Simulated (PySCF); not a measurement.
**CH5GeNOSi: core binding energies at several levels of theory**

How much do the core binding energies of CH5GeNOSi (`N#[C][GeH2][O][SiH3]`) depend on the level of theory, and what does each level cost?

Computed with PySCF 2.14.0, with density-fitted response routines of our own, on a single molecule in the gas phase. Atoms count from 0, in the outputs and in this text.

## 1. Starting geometry

10 atoms, charge 0, multiplicity 1; geometry from: GFN2-xTB. The atoms were then displaced at random by about 0.01 Å, so the start is not that level's minimum.

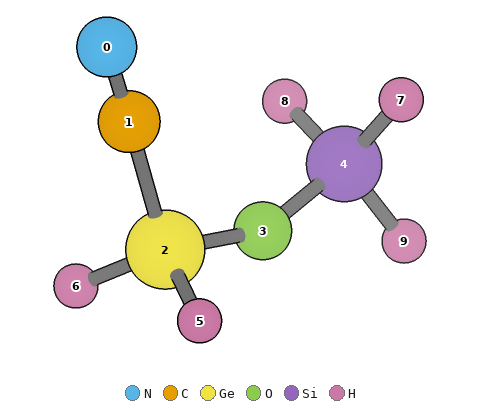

The starting geometry (nitrogen blue, carbon amber, germanium yellow, oxygen green, silicon purple, hydrogen pink), atoms numbered; sticks join atoms by distance.

## 2. Relaxing the molecule at PBE0-D3(BJ)/def2-SVP

What the job is given:

```
{"job": {"xc": "PBE0", "basis": "def2-SVP", "d3": "d3bj", "grid": 1, "shake": 0.01, "kind": "geom"}, "charge": 0, "multiplicity": 1}
N      2.145740     2.355180    -0.401400
C      1.807180     1.275360    -0.431080
Ge     1.258360    -0.573770    -0.476500
O     -0.352280    -0.653750    -0.061850
Si    -1.798670    -0.098920     0.535590
H      1.387820    -1.095910    -1.871290
H      2.053500    -1.332240     0.581000
H     -2.217420     1.024500    -0.302310
H     -1.569820     0.344900     1.944170
H     -2.663970    -1.266280     0.462630
```

Launch:

```console
$ OMP_NUM_THREADS=1 python probes_run.py task.json out
```

The driver reads the jobs from task.json and runs them one after another.

Log:

```text
step   0  E = -2536.54463728  max force = 0.070007
step   1  E = -2536.55191029  max force = 0.030275
step   2  E = -2536.55368644  max force = 0.011233
step   3  E = -2536.55404560  max force = 0.002993
step   4  E = -2536.55417721  max force = 0.003829
step   5  E = -2536.55464410  max force = 0.007982
step   6  E = -2536.55475142  max force = 0.004225
step   7  E = -2536.55481435  max force = 0.000351
step   8  E = -2536.55481986  max force = 0.000232
optimisation converged
```

It took 57 s on 1 thread of Arm Neoverse V1, shared host; peak memory 0.48 GiB.

Relaxation path:

| step | energy from step 0 (eV) | largest force component (eV/Å) |
| --- | --- | --- |
| 0 | 0.0000 | 3.5999 |
| 1 | -0.1979 | 1.5568 |
| 2 | -0.2462 | 0.5776 |
| 3 | -0.2560 | 0.1539 |
| 4 | -0.2596 | 0.1969 |
| 5 | -0.2723 | 0.4105 |
| 6 | -0.2752 | 0.2173 |
| 7 | -0.2769 | 0.0180 |
| 8 | -0.2771 | 0.0119 |

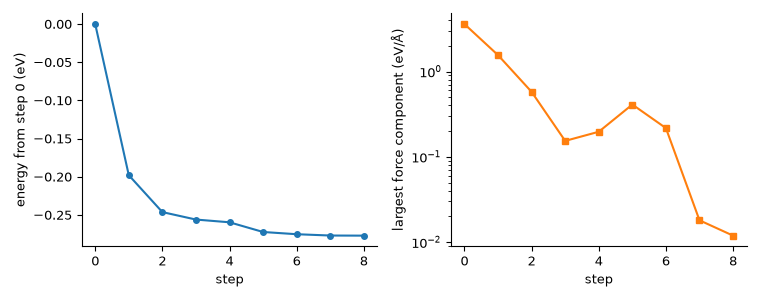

Energy and largest force along the relaxation.

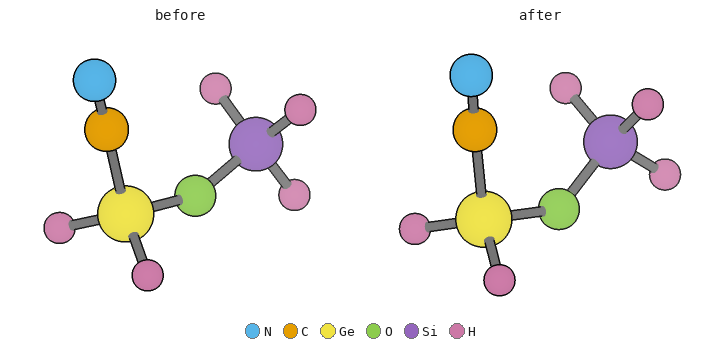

The geometry before (left) and after (right).

Distances of close pairs at the start and the end, largest changes first:

| bond | before (Å) | after (Å) | change (Å) |
| --- | --- | --- | --- |
| Ge2–O3 | 1.665 | 1.759 | +0.094 |
| Si4–H9 | 1.455 | 1.489 | +0.034 |
| Ge2–H5 | 1.495 | 1.528 | +0.033 |
| Si4–H7 | 1.463 | 1.493 | +0.030 |
| N0–C1 | 1.132 | 1.159 | +0.027 |
| O3–Si4 | 1.660 | 1.668 | +0.008 |
| Ge2–H6 | 1.525 | 1.530 | +0.005 |
| C1–Ge2 | 1.929 | 1.933 | +0.004 |

The next job starts from the end point, and lists it.

| at the end point | value |
| --- | --- |
| point group (found at 0.08 Å tolerance) | C1 |
| rotational constants (GHz, main isotopes) | 3.385, 1.755, 1.192 |
| dipole moment (D) | 2.82 |

## 3. X-ray photoelectron lines: SCAN, X2C

What the job is given:

```
{"job": {"kind": "xps"}, "charge": 0, "multiplicity": 1}
N      1.771116     2.350856    -0.341483
C      1.610665     1.204066    -0.399725
Ge     1.279557    -0.698706    -0.482843
O     -0.427874    -0.929294    -0.130539
Si    -1.682517    -0.040406     0.516622
H      1.556463    -1.173394    -1.908451
H      2.128033    -1.370682     0.598247
H     -1.948813     1.170815    -0.314582
H     -1.354628     0.387199     1.910449
H     -2.883073    -0.921496     0.531031
```

Level: delta-SCF UKS SCAN, pcX-2 on the ionised atom, pcseg-1 elsewhere, spin-free X2C.

Log:

```text
ground state, core basis on atom 0 (N), 143 functions
  cycle   1  E = -2554.98225993  |g| = 7.99e-01
  cycle   2  E = -2554.30854344  |g| = 1.94e+00
  cycle   3  E = -2555.10003906  |g| = 2.35e-01
  cycle   4  E = -2555.10680043  |g| = 1.77e-01
  cycle   5  E = -2555.11269000  |g| = 6.39e-02
  cycle   6  E = -2555.11369247  |g| = 5.17e-03
  cycle   7  E = -2555.11370362  |g| = 1.65e-03
  cycle   8  E = -2555.11370494  |g| = 3.85e-04
  E(ground) = -2555.28222330 Eh
hole in N 1s of atom 0
  cycle   1  E = -2539.50736023  |g| = 1.84e+00
  cycle   2  E = -2534.60376519  |g| = 2.83e+00
  cycle   3  E = -2539.33659486  |g| = 1.20e+00
  cycle   4  E = -2539.95575837  |g| = 7.88e-01
  cycle   5  E = -2540.17870643  |g| = 2.92e-01
  cycle   6  E = -2540.20649932  |g| = 1.08e-01
  cycle   7  E = -2540.21189311  |g| = 4.16e-02
  cycle   8  E = -2540.21283520  |g| = 1.15e-02
  cycle   9  E = -2540.21301336  |g| = 7.09e-03
  cycle  10  E = -2540.21309115  |g| = 3.47e-03
  cycle  11  E = -2540.21311548  |g| = 1.17e-03
  cycle  12  E = -2540.21311717  |g| = 5.32e-04
  cycle  13  E = -2540.21311723  |g| = 8.46e-05
  E(ion) = -2540.38143489 Eh   <S^2> = 0.8266   hole on atom = 1.000   binding energy = 405.471 eV
ground state, core basis on atom 1 (C), 143 functions
  cycle   1  E = -2555.10482117  |g| = 5.83e-02
  cycle   2  E = -2555.10432126  |g| = 5.10e-02
  cycle   3  E = -2555.10385440  |g| = 6.75e-02
  cycle   4  E = -2555.10489909  |g| = 4.35e-03
  cycle   5  E = -2555.10490222  |g| = 4.16e-04
  E(ground) = -2555.27663782 Eh
hole in C 1s of atom 1
  cycle   1  E = -2543.82200372  |g| = 1.50e+00
  cycle   2  E = -2538.06851760  |g| = 2.71e+00
  cycle   3  E = -2540.00908656  |g| = 1.80e+00
  cycle   4  E = -2543.95866853  |g| = 9.77e-01
  cycle   5  E = -2543.49212311  |g| = 1.10e+00
  cycle   6  E = -2544.36239043  |g| = 1.73e-01
  cycle   7  E = -2544.36341654  |g| = 1.67e-01
  cycle   8  E = -2544.37528213  |g| = 1.98e-02
  cycle   9  E = -2544.37563964  |g| = 9.89e-03
  cycle  10  E = -2544.37579656  |g| = 5.97e-03
  cycle  11  E = -2544.37591503  |g| = 2.90e-03
  cycle  12  E = -2544.37594649  |g| = 1.19e-03
  cycle  13  E = -2544.37595132  |g| = 4.39e-04
  E(ion) = -2544.54626670 Eh   <S^2> = 0.8291   hole on atom = 1.000   binding energy = 291.988 eV
ground state, core basis on atom 3 (O), 143 functions
  cycle   1  E = -2555.13560206  |g| = 1.12e-01
  cycle   2  E = -2555.13179133  |g| = 1.56e-01
  cycle   3  E = -2555.13563877  |g| = 6.30e-02
  cycle   4  E = -2555.13602307  |g| = 4.40e-02
  cycle   5  E = -2555.13645819  |g| = 2.41e-03
  cycle   6  E = -2555.13646307  |g| = 2.96e-04
  E(ground) = -2555.30219425 Eh
hole in O 1s of atom 3
  cycle   1  E = -2534.51995143  |g| = 2.23e+00
  cycle   2  E = -2533.87664634  |g| = 2.29e+00
  cycle   3  E = -2535.20112044  |g| = 6.19e-01
  cycle   4  E = -2535.01128461  |g| = 8.20e-01
  cycle   5  E = -2535.35752115  |g| = 1.22e-01
  cycle   6  E = -2535.36403214  |g| = 3.42e-02
  cycle   7  E = -2535.36476011  |g| = 7.44e-03
  cycle   8  E = -2535.36478877  |g| = 2.02e-03
  cycle   9  E = -2535.36479198  |g| = 4.89e-04
  E(ion) = -2535.53086894 Eh   <S^2> = 0.7628   hole on atom = 1.000   binding energy = 538.005 eV
ground state, core basis on atom 4 (Si), 154 functions
  cycle   1  E = -2555.19710350  |g| = 3.09e-01
  cycle   2  E = -2555.18963729  |g| = 2.31e-01
  cycle   3  E = -2555.19065785  |g| = 2.12e-01
  cycle   4  E = -2555.19948541  |g| = 1.76e-02
  cycle   5  E = -2555.19953905  |g| = 1.99e-03
  cycle   6  E = -2555.19954139  |g| = 4.16e-04
  E(ground) = -2555.32805256 Eh
hole in Si 1s of atom 4
  cycle   1  E = -2486.24340408  |g| = 4.35e+00
  cycle   2  E = -2485.24229091  |g| = 2.43e+00
  cycle   3  E = -2479.41531232  |g| = 2.69e+00
  cycle   4  E = -2487.02838507  |g| = 7.43e-01
  cycle   5  E = -2487.09098196  |g| = 6.86e-01
  cycle   6  E = -2487.26227445  |g| = 2.52e-01
  cycle   7  E = -2487.28573807  |g| = 1.22e-01
  cycle   8  E = -2487.29233198  |g| = 3.07e-02
  cycle   9  E = -2487.29276274  |g| = 6.30e-03
  cycle  10  E = -2487.29278659  |g| = 1.66e-03
  cycle  11  E = -2487.29278692  |g| = 4.42e-04
  E(ion) = -2487.42961826 Eh   <S^2> = 0.7523   hole on atom = 1.000   binding energy = 1847.611 eV
hole in Si 2p of atom 4
  cycle   1  E = -2550.90450492  |g| = 1.23e+00
  cycle   2  E = -2550.70744679  |g| = 1.12e+00
  cycle   3  E = -2551.15049701  |g| = 3.67e-01
  cycle   4  E = -2551.17361919  |g| = 3.19e-01
  cycle   5  E = -2551.21637213  |g| = 1.03e-01
  cycle   6  E = -2551.22083795  |g| = 4.33e-02
  cycle   7  E = -2551.22157720  |g| = 9.85e-03
  cycle   8  E = -2551.22161833  |g| = 3.01e-03
  cycle   9  E = -2551.22162230  |g| = 6.93e-04
  cycle  10  E = -2551.22162250  |g| = 2.22e-04
  E(ion) = -2551.36119673 Eh   <S^2> = 0.7514   hole on atom = 1.003   binding energy = 107.944 eV
  2p3/2 = 107.693 eV   2p1/2 = 108.318 eV
```

Wall time 28 s (1 thread of Arm Neoverse V1, shared host); peak memory 0.53 GiB.

Binding energies by hole, beside the orbital energy of the ground state; the difference holds orbital relaxation and, for a density functional, its self-interaction error:

| hole | stands for | environment | ΔSCF (eV; 2p as the shell's mean) | −ε (eV) | ⟨S²⟩ |
| --- | --- | --- | --- | --- | --- |
| N1s on N0 | N0 | nitrile nitrogen | 405.47 | 386.5 | 0.827 |
| C1s on C1 | C1 | nitrile carbon | 291.99 | 274.6 | 0.829 |
| O1s on O3 | O3 | oxygen bonded to Ge, Si | 538.01 | 517.0 | 0.763 |
| Si1s on Si4 | Si4 | silicon bonded to O, 3 H | 1847.61 | 1794.2 | 0.752 |
| Si2p on Si4 | Si4 | silicon bonded to O, 3 H | 107.90 | 96.9 | 0.751 |

With the spin-orbit splitting: Si4 2p3/2 107.69, 2p1/2 108.32 eV. The table gives each 2p level as the mean over the whole 2p shell (two parts 2p3/2, one part 2p1/2), which differs a little from the single hole in the log.

## 4. Core-electron binding energies: B3LYP, X2C

Settings changed since step 3:

```diff
@@ -1,2 +1,2 @@
-{"job": {"kind": "xps"}, "charge": 0, "multiplicity": 1}
+{"job": {"kind": "xps", "xc": "B3LYP"}, "charge": 0, "multiplicity": 1}
 N      1.771116     2.350856    -0.341483
```

Method: delta-SCF UKS B3LYP, pcX-2 on the ionised atom, pcseg-1 elsewhere, spin-free X2C.

Log:

```text
ground state, core basis on atom 0 (N), 143 functions
  cycle   1  E = -2555.15780566  |g| = 8.42e-01
  cycle   2  E = -2554.58854648  |g| = 1.85e+00
  cycle   3  E = -2555.29715118  |g| = 1.66e-01
  cycle   4  E = -2555.29988597  |g| = 1.34e-01
  cycle   5  E = -2555.30331392  |g| = 3.91e-02
  cycle   6  E = -2555.30368965  |g| = 3.39e-03
  cycle   7  E = -2555.30369384  |g| = 6.95e-04
  cycle   8  E = -2555.30369252  |g| = 1.21e-04
  E(ground) = -2555.30771623 Eh
hole in N 1s of atom 0
  cycle   1  E = -2539.70587081  |g| = 1.85e+00
  cycle   2  E = -2534.98857687  |g| = 2.85e+00
  cycle   3  E = -2539.72753178  |g| = 1.07e+00
  cycle   4  E = -2540.18320090  |g| = 7.37e-01
  cycle   5  E = -2540.38554012  |g| = 1.96e-01
  cycle   6  E = -2540.39815326  |g| = 5.80e-02
  cycle   7  E = -2540.39949392  |g| = 3.14e-02
  cycle   8  E = -2540.39992651  |g| = 4.48e-03
  cycle   9  E = -2540.39995287  |g| = 2.50e-03
  cycle  10  E = -2540.39996238  |g| = 1.17e-03
  cycle  11  E = -2540.39996495  |g| = 5.11e-04
  cycle  12  E = -2540.39996663  |g| = 7.56e-05
  E(ion) = -2540.40391188 Eh   <S^2> = 0.7792   hole on atom = 1.000   binding energy = 405.553 eV
ground state, core basis on atom 1 (C), 143 functions
  cycle   1  E = -2555.29673204  |g| = 5.47e-02
  cycle   2  E = -2555.29495525  |g| = 9.79e-02
  cycle   3  E = -2555.29691309  |g| = 2.35e-02
  cycle   4  E = -2555.29702952  |g| = 2.93e-03
  cycle   5  E = -2555.29702903  |g| = 6.18e-04
  cycle   6  E = -2555.29703144  |g| = 9.94e-05
  E(ground) = -2555.30103900 Eh
hole in C 1s of atom 1
  cycle   1  E = -2544.01724931  |g| = 1.51e+00
  cycle   2  E = -2538.38807935  |g| = 2.70e+00
  cycle   3  E = -2541.51259416  |g| = 1.90e+00
  cycle   4  E = -2544.40207158  |g| = 5.79e-01
  cycle   5  E = -2544.46424313  |g| = 4.85e-01
  cycle   6  E = -2544.55694461  |g| = 1.01e-01
  cycle   7  E = -2544.56023153  |g| = 4.81e-02
  cycle   8  E = -2544.56117261  |g| = 6.66e-03
  cycle   9  E = -2544.56124640  |g| = 3.91e-03
  cycle  10  E = -2544.56129573  |g| = 2.10e-03
  cycle  11  E = -2544.56131744  |g| = 6.33e-04
  cycle  12  E = -2544.56131716  |g| = 1.99e-04
  E(ion) = -2544.56522350 Eh   <S^2> = 0.7843   hole on atom = 1.000   binding energy = 292.136 eV
ground state, core basis on atom 3 (O), 143 functions
  cycle   1  E = -2555.32539621  |g| = 7.50e-02
  cycle   2  E = -2555.32450610  |g| = 8.22e-02
  cycle   3  E = -2555.32546750  |g| = 3.91e-02
  cycle   4  E = -2555.32570123  |g| = 1.46e-02
  cycle   5  E = -2555.32574954  |g| = 2.50e-03
  cycle   6  E = -2555.32574919  |g| = 2.20e-04
  E(ground) = -2555.32898237 Eh
hole in O 1s of atom 3
  cycle   1  E = -2534.72564535  |g| = 2.25e+00
  cycle   2  E = -2534.28472968  |g| = 2.22e+00
  cycle   3  E = -2535.50422369  |g| = 4.03e-01
  cycle   4  E = -2535.45019837  |g| = 4.93e-01
  cycle   5  E = -2535.56302958  |g| = 6.33e-02
  cycle   6  E = -2535.56468729  |g| = 1.37e-02
  cycle   7  E = -2535.56480111  |g| = 2.56e-03
  cycle   8  E = -2535.56480458  |g| = 4.32e-04
  E(ion) = -2535.56774184 Eh   <S^2> = 0.7572   hole on atom = 1.000   binding energy = 537.731 eV
ground state, core basis on atom 4 (Si), 154 functions
  cycle   1  E = -2555.36302365  |g| = 1.81e-01
  cycle   2  E = -2555.36108126  |g| = 1.34e-01
  cycle   3  E = -2555.36237870  |g| = 9.71e-02
  cycle   4  E = -2555.36414168  |g| = 1.18e-02
  cycle   5  E = -2555.36416038  |g| = 2.13e-03
  cycle   6  E = -2555.36416120  |g| = 1.01e-03
  cycle   7  E = -2555.36416010  |g| = 6.32e-05
  E(ground) = -2555.36815825 Eh
hole in Si 1s of atom 4
  cycle   1  E = -2486.44782933  |g| = 4.39e+00
  cycle   2  E = -2486.83956174  |g| = 1.97e+00
  cycle   3  E = -2487.35860823  |g| = 5.88e-01
  cycle   4  E = -2487.45162329  |g| = 3.92e-01
  cycle   5  E = -2487.50478295  |g| = 1.42e-01
  cycle   6  E = -2487.51279138  |g| = 5.68e-02
  cycle   7  E = -2487.51414390  |g| = 8.42e-03
  cycle   8  E = -2487.51417583  |g| = 1.05e-03
  cycle   9  E = -2487.51417539  |g| = 2.04e-04
  E(ion) = -2487.51818375 Eh   <S^2> = 0.7517   hole on atom = 1.000   binding energy = 1846.292 eV
hole in Si 2p of atom 4
  cycle   1  E = -2551.07878781  |g| = 1.22e+00
  cycle   2  E = -2551.13433679  |g| = 9.29e-01
  cycle   3  E = -2551.37828682  |g| = 2.13e-01
  cycle   4  E = -2551.38827317  |g| = 1.53e-01
  cycle   5  E = -2551.39670737  |g| = 4.95e-02
  cycle   6  E = -2551.39754986  |g| = 2.61e-02
  cycle   7  E = -2551.39784431  |g| = 1.38e-03
  cycle   8  E = -2551.39784643  |g| = 3.87e-04
  E(ion) = -2551.40184411 Eh   <S^2> = 0.7517   hole on atom = 1.002   binding energy = 107.929 eV
  2p3/2 = 107.682 eV   2p1/2 = 108.302 eV
```

Wall time 43 s (1 thread of Arm Neoverse V1, shared host); peak memory 0.56 GiB.

Binding energies by hole, beside the orbital energy of the ground state; the difference holds orbital relaxation and, for a density functional, its self-interaction error:

| hole | stands for | environment | ΔSCF (eV; 2p as the shell's mean) | −ε (eV) | ⟨S²⟩ |
| --- | --- | --- | --- | --- | --- |
| N1s on N0 | N0 | nitrile nitrogen | 405.55 | 390.3 | 0.779 |
| C1s on C1 | C1 | nitrile carbon | 292.14 | 278.0 | 0.784 |
| O1s on O3 | O3 | oxygen bonded to Ge, Si | 537.73 | 521.2 | 0.757 |
| Si1s on Si4 | Si4 | silicon bonded to O, 3 H | 1846.29 | 1803.7 | 0.752 |
| Si2p on Si4 | Si4 | silicon bonded to O, 3 H | 107.89 | 99.5 | 0.752 |

With the spin-orbit splitting: Si4 2p3/2 107.68, 2p1/2 108.30 eV. The table gives each 2p level as the mean over the whole 2p shell (two parts 2p3/2, one part 2p1/2), which differs a little from the single hole in the log.

## 5. X-ray photoelectron lines: PBE0, X2C

Settings changed since step 4:

```diff
@@ -1,2 +1,2 @@
-{"job": {"kind": "xps", "xc": "B3LYP"}, "charge": 0, "multiplicity": 1}
+{"job": {"kind": "xps", "xc": "PBE0"}, "charge": 0, "multiplicity": 1}
 N      1.771116     2.350856    -0.341483
```

Method: delta-SCF UKS PBE0, pcX-2 on the ionised atom, pcseg-1 elsewhere, spin-free X2C.

Log:

```text
ground state, core basis on atom 0 (N), 143 functions
  cycle   1  E = -2554.51477236  |g| = 7.69e-01
  cycle   2  E = -2554.12999035  |g| = 1.56e+00
  cycle   3  E = -2554.63413317  |g| = 1.44e-01
  cycle   4  E = -2554.63638320  |g| = 1.08e-01
  cycle   5  E = -2554.63870863  |g| = 2.62e-02
  cycle   6  E = -2554.63888228  |g| = 2.24e-03
  cycle   7  E = -2554.63888312  |g| = 4.83e-04
  E(ground) = -2554.64217340 Eh
hole in N 1s of atom 0
  cycle   1  E = -2539.05782585  |g| = 1.85e+00
  cycle   2  E = -2534.68501718  |g| = 2.77e+00
  cycle   3  E = -2539.17004749  |g| = 9.92e-01
  cycle   4  E = -2539.56894517  |g| = 6.77e-01
  cycle   5  E = -2539.74235231  |g| = 1.74e-01
  cycle   6  E = -2539.75290698  |g| = 3.81e-02
  cycle   7  E = -2539.75347794  |g| = 2.72e-02
  cycle   8  E = -2539.75381394  |g| = 4.94e-03
  cycle   9  E = -2539.75385901  |g| = 3.01e-03
  cycle  10  E = -2539.75388153  |g| = 1.41e-03
  cycle  11  E = -2539.75388790  |g| = 4.59e-04
  E(ion) = -2539.75711501 Eh   <S^2> = 0.7900   hole on atom = 1.000   binding energy = 405.043 eV
ground state, core basis on atom 1 (C), 143 functions
  cycle   1  E = -2554.63209767  |g| = 7.00e-02
  cycle   2  E = -2554.63028176  |g| = 1.00e-01
  cycle   3  E = -2554.63218163  |g| = 3.61e-02
  cycle   4  E = -2554.63246118  |g| = 8.58e-04
  cycle   5  E = -2554.63246394  |g| = 3.48e-04
  E(ground) = -2554.63574503 Eh
hole in C 1s of atom 1
  cycle   1  E = -2543.37179582  |g| = 1.51e+00
  cycle   2  E = -2537.99632118  |g| = 2.63e+00
  cycle   3  E = -2543.20967567  |g| = 1.07e+00
  cycle   4  E = -2543.71609212  |g| = 6.67e-01
  cycle   5  E = -2543.89619670  |g| = 2.10e-01
  cycle   6  E = -2543.91133366  |g| = 1.16e-01
  cycle   7  E = -2543.91647817  |g| = 2.25e-02
  cycle   8  E = -2543.91678984  |g| = 6.29e-03
  cycle   9  E = -2543.91688981  |g| = 4.15e-03
  cycle  10  E = -2543.91697372  |g| = 1.72e-03
  cycle  11  E = -2543.91698728  |g| = 2.57e-04
  E(ion) = -2543.92018850 Eh   <S^2> = 0.8024   hole on atom = 1.000   binding energy = 291.585 eV
ground state, core basis on atom 3 (O), 143 functions
  cycle   1  E = -2554.66077714  |g| = 9.63e-02
  cycle   2  E = -2554.66011851  |g| = 7.36e-02
  cycle   3  E = -2554.66054601  |g| = 5.70e-02
  cycle   4  E = -2554.66111464  |g| = 1.38e-02
  cycle   5  E = -2554.66115557  |g| = 2.96e-03
  cycle   6  E = -2554.66115827  |g| = 2.53e-04
  E(ground) = -2554.66367982 Eh
hole in O 1s of atom 3
  cycle   1  E = -2534.07446081  |g| = 2.25e+00
  cycle   2  E = -2533.77119956  |g| = 2.11e+00
  cycle   3  E = -2534.87121784  |g| = 3.58e-01
  cycle   4  E = -2534.84535883  |g| = 3.95e-01
  cycle   5  E = -2534.91649928  |g| = 5.20e-02
  cycle   6  E = -2534.91760574  |g| = 9.87e-03
  cycle   7  E = -2534.91766493  |g| = 2.02e-03
  cycle   8  E = -2534.91766682  |g| = 4.44e-04
  E(ion) = -2534.91985260 Eh   <S^2> = 0.7585   hole on atom = 1.000   binding energy = 537.257 eV
ground state, core basis on atom 4 (Si), 154 functions
  cycle   1  E = -2554.69713740  |g| = 2.23e-01
  cycle   2  E = -2554.69518003  |g| = 1.33e-01
  cycle   3  E = -2554.69578998  |g| = 1.16e-01
  cycle   4  E = -2554.69835261  |g| = 8.81e-03
  cycle   5  E = -2554.69836271  |g| = 1.85e-03
  cycle   6  E = -2554.69836342  |g| = 7.58e-04
  cycle   7  E = -2554.69836469  |g| = 6.29e-05
  E(ground) = -2554.70159935 Eh
hole in Si 1s of atom 4
  cycle   1  E = -2485.81406730  |g| = 4.38e+00
  cycle   2  E = -2486.33515226  |g| = 1.83e+00
  cycle   3  E = -2486.77131321  |g| = 5.04e-01
  cycle   4  E = -2486.83801910  |g| = 3.26e-01
  cycle   5  E = -2486.87608627  |g| = 1.00e-01
  cycle   6  E = -2486.88007755  |g| = 4.05e-02
  cycle   7  E = -2486.88077277  |g| = 6.43e-03
  cycle   8  E = -2486.88078811  |g| = 7.30e-04
  cycle   9  E = -2486.88079196  |g| = 1.73e-04
  E(ion) = -2486.88401796 Eh   <S^2> = 0.7518   hole on atom = 1.000   binding energy = 1845.410 eV
hole in Si 2p of atom 4
  cycle   1  E = -2550.42672674  |g| = 1.22e+00
  cycle   2  E = -2550.53001933  |g| = 8.51e-01
  cycle   3  E = -2550.73053040  |g| = 1.86e-01
  cycle   4  E = -2550.73861488  |g| = 1.27e-01
  cycle   5  E = -2550.74452767  |g| = 3.95e-02
  cycle   6  E = -2550.74507094  |g| = 2.06e-02
  cycle   7  E = -2550.74525429  |g| = 1.14e-03
  cycle   8  E = -2550.74525278  |g| = 3.66e-04
  E(ion) = -2550.74847166 Eh   <S^2> = 0.7522   hole on atom = 1.002   binding energy = 107.570 eV
  2p3/2 = 107.323 eV   2p1/2 = 107.941 eV
```

Wall time 42 s (1 thread of Arm Neoverse V1, shared host); peak memory 0.62 GiB.

The holes in one table. −ε is the ground-state orbital energy:

| hole | stands for | environment | ΔSCF (eV; 2p as the shell's mean) | −ε (eV) | ⟨S²⟩ |
| --- | --- | --- | --- | --- | --- |
| N1s on N0 | N0 | nitrile nitrogen | 405.04 | 392.1 | 0.790 |
| C1s on C1 | C1 | nitrile carbon | 291.59 | 279.4 | 0.802 |
| O1s on O3 | O3 | oxygen bonded to Ge, Si | 537.26 | 523.4 | 0.759 |
| Si1s on Si4 | Si4 | silicon bonded to O, 3 H | 1845.41 | 1807.4 | 0.752 |
| Si2p on Si4 | Si4 | silicon bonded to O, 3 H | 107.53 | 100.2 | 0.752 |

With the spin-orbit splitting: Si4 2p3/2 107.32, 2p1/2 107.94 eV. The table gives each 2p level as the mean over the whole 2p shell (two parts 2p3/2, one part 2p1/2), which differs a little from the single hole in the log.

[end of part 1 of 3]
